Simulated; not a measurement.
# Calculations on SiH₂S₂

**1. Relaxation**

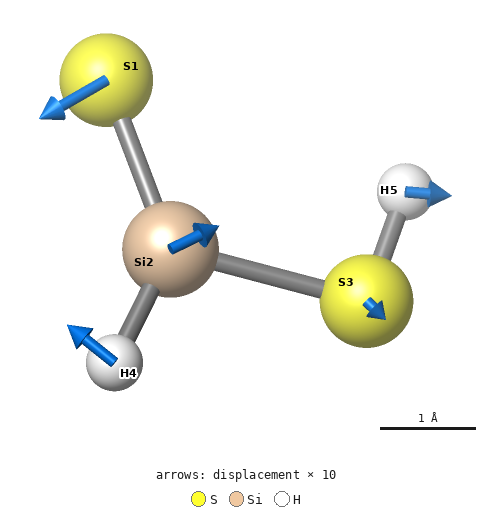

A relaxation of SiH$_{2}$S$_{2}$. The starting structure is drawn; blue arrows show the displacements, magnified 10 times. The two geometries are superimposed by the best rigid fit.

The picture is a ball-and-stick view, seen at a tilt.

The run was meant to prepare an end point of a later path (torsion) calculation, from a guessed geometry; whether the relaxed structure still is that end point isn't judged here.

Level of theory: RKS B3LYP-D4/6-31G*. Set-up: no spin polarisation; force threshold 0.015 eV/Å; at most 40 steps.

Describe the change and its energy.

Answer. S1 moves most after the best rigid fit: 0.087 Å. Largest moves by element: S 0.087 Å, H 0.065 Å, Si 0.061 Å. Some distances before and after: Si2–H4 1.444 → 1.482 Å, S3–H5 1.324 → 1.351 Å, S1–Si2 1.983 → 1.957 Å, Si2–S3 2.141 → 2.121 Å. Among the angles between lasting bonds that change: S1–Si2–H4 135.3° → 127.3°, S1–Si2–S3 122.3° → 128.1°, S3–Si2–H4 102.4° → 104.7°. After 6 geometry steps the energy has fallen by 7.39 kJ/mol. The largest force component goes from 1.3 to 0.0027 eV/Å. Cost: 6 s on 1 thread of AMD EPYC 9R45 96-Core Processor (Zen 5), on a shared host, peak memory 0.13 GiB.

**2. Relaxation**

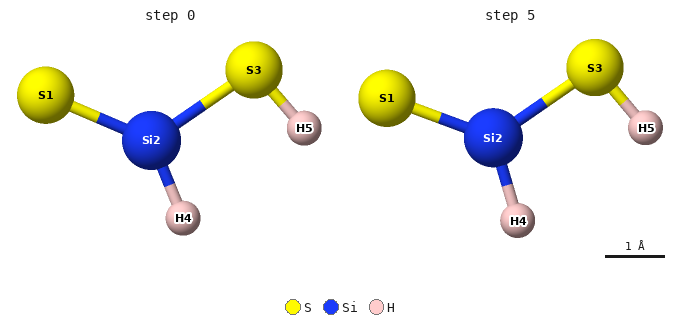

The structure of SiH2S2 before (left) and after (right) a relaxation, at one scale.

Style: ball-and-stick. Shown face on.

The run was meant to prepare an end point of a later path (torsion) calculation, from a guessed geometry; whether the relaxed structure still is that end point isn't judged here.

Theory: RKS B3LYP-D4/6-31G*.

Input
```yaml
crystal:
  periodic: [false, false, false]
  atoms:
    - { symbol: S, position_ang: [-1.87072, 0.68333, 0.82166] }
    - { symbol: Si, position_ang: [-0.54486, -0.35399, -0.22682] }
    - { symbol: S, position_ang: [1.55367, 0.06281, -0.14995] }
    - { symbol: H, position_ang: [-0.60791, -1.45821, -1.15488] }
    - { symbol: H, position_ang: [1.91982, -0.88438, -0.99954] }
basis:
  gaussian: { orbitals: "6-31G*" }
hamiltonian:
  xc: b3lyp
  dispersion: d4
relax:
  f_tol: 0.015
  max_steps: 40
output:
  orbitals: {}
```

Launched with:
```bash
dft run input.yaml --threads 1 --pin off --max-ram 2048MiB --backend cpu --events-out ev --progress --plain --runs-dir out
```

**Summarise the run.**

After 5 geometry steps the energy has fallen by 8.48 kJ/mol. The largest force component goes from 1.2 to 0.0011 eV/Å. The largest move after the best rigid fit is that of H4, 0.10 Å. Largest moves by element: H 0.10 Å, S 0.06 Å, Si 0.06 Å. Among the contacts that change: Si2–H4 1.444 → 1.485 Å, S1–Si2 1.983 → 1.954 Å, S3–H5 1.324 → 1.353 Å, Si2–S3 2.141 → 2.125 Å. Among the angles between lasting bonds that change: S1–Si2–H4 135.3° → 126.8°, S3–Si2–H4 102.4° → 108.2°, S1–Si2–S3 122.3° → 125.0°.

**3. Path**

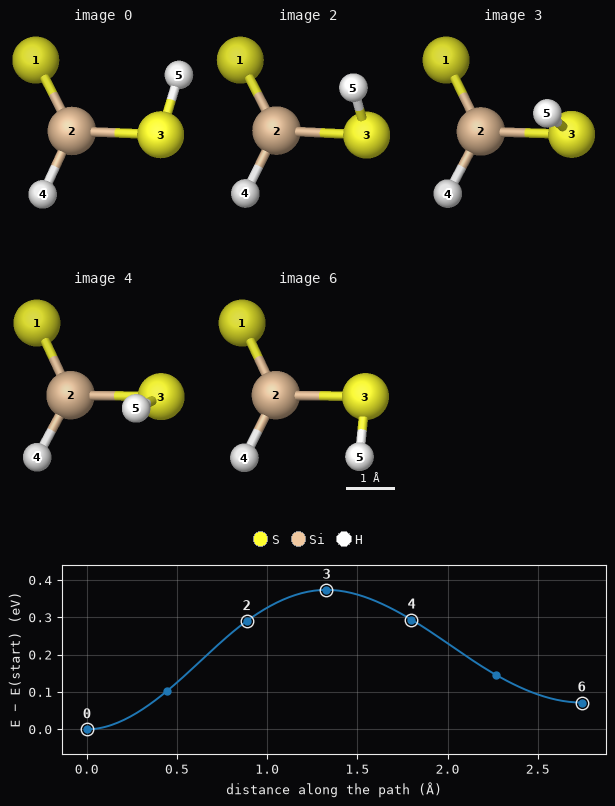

A nudged-elastic-band calculation for SiH2S2. Images are numbered from 0 (start) to 6 (end). A ball-and-stick model, seen at a tilt.

These are results of RKS B3LYP-D4/6-31G* in the program, not measurements.

Input
```yaml
crystal:
  periodic: [false, false, false]
  atoms:
    - { symbol: S, position_ang: [-1.919256, 0.624877, 0.779072] }
    - { symbol: Si, position_ang: [-0.507869, -0.314153, -0.199478] }
    - { symbol: S, position_ang: [1.580377, 0.056047, -0.158831] }
    - { symbol: H, position_ang: [-0.669781, -1.449028, -1.138419] }
    - { symbol: H, position_ang: [1.516519, 1.082266, 0.717647] }
basis:
  gaussian: { orbitals: "6-31G*" }
hamiltonian:
  xc: b3lyp
  dispersion: d4
neb:
  order_check: false
  images: 5
  f_tol: 0.05
  max_iterations: 60
  final_atoms:
    - { symbol: S, position_ang: [-2.35724835, 0.42267408, 0.66515687] }
    - { symbol: Si, position_ang: [-0.59665554, -0.09738693, -0.00453465] }
    - { symbol: S, position_ang: [1.23726802, 0.82815179, 0.53904705] }
    - { symbol: H, position_ang: [-0.29813133, -1.18852225, -0.96650067] }
    - { symbol: H, position_ang: [2.01475719, 0.03509231, -0.2331776] }
  initial_path:
    images:
      - { positions_ang: [[-1.919256, 0.624877, 0.779072], [-0.507869, -0.314153, -0.199478], [1.580377, 0.056047, -0.158831], [-0.669781, -1.449028, -1.138419], [1.516519, 1.082266, 0.717647]] }
      - { positions_ang: [[-1.99528756, 0.64875048, 0.73042153], [-0.53782222, -0.2819242, -0.20015152], [1.49205307, 0.27838443, -0.23870336], [-0.56955323, -1.47034551, -1.02442284], [1.61059995, 0.8251438, 0.73284718]] }
      - { positions_ang: [[-2.07131913, 0.67262397, 0.68177106], [-0.56777545, -0.24969541, -0.20082504], [1.40372915, 0.50072187, -0.31857571], [-0.46932546, -1.49166302, -0.91042667], [1.70468089, 0.5680216, 0.74804737]] }
      - { positions_ang: [[-2.14735069, 0.69649745, 0.63312059], [-0.59772867, -0.21746661, -0.20149856], [1.31540522, 0.7230593, -0.39844807], [-0.36909769, -1.51298053, -0.79643051], [1.79876184, 0.31089939, 0.76324755]] }
      - { positions_ang: [[-2.21731658, 0.60522299, 0.64379935], [-0.59737096, -0.17744005, -0.13584392], [1.28935949, 0.75809013, -0.08594969], [-0.34544224, -1.40482777, -0.85312057], [1.87076029, 0.2189637, 0.43110583]] }
      - { positions_ang: [[-2.28728246, 0.51394854, 0.65447811], [-0.59701325, -0.13741349, -0.07018929], [1.26331375, 0.79312096, 0.22654868], [-0.32178678, -1.29667501, -0.90981062], [1.94275874, 0.12702801, 0.09896412]] }
      - { positions_ang: [[-2.35724835, 0.42267408, 0.66515687], [-0.59665554, -0.09738693, -0.00453465], [1.23726802, 0.82815179, 0.53904705], [-0.29813133, -1.18852225, -0.96650067], [2.01475719, 0.03509231, -0.2331776]] }
```

Run as
```bash
dft run input.yaml --threads 1 --pin off --max-ram 2048MiB --backend cpu --events-out ev --progress --plain --runs-dir out
```

### Read off the barrier and say what moves.

The motion is a rotation about the Si2–S3 bond by about 180°. No bond forms or breaks between the ends. Bond angles that change up to the highest image, for instance: S3–Si2–H4 104.7° → 110.0°, S1–Si2–H4 127.3° → 123.4°. Forward barrier 0.37 eV, backward barrier 0.30 eV, with image 3 at the top; the reaction energy is +0.07 eV. The band converged in 7 iterations. The largest component of the band force went from 22 to 0.021 eV/Å. The climbing image converged on the top of the path. Its vibrational analysis gives one imaginary mode (353i cm⁻¹), as a transition state must have.

The run took 30 s on 1 thread of AMD EPYC 9R45 96-Core Processor (Zen 5), on a shared host, peak memory 0.13 GiB.
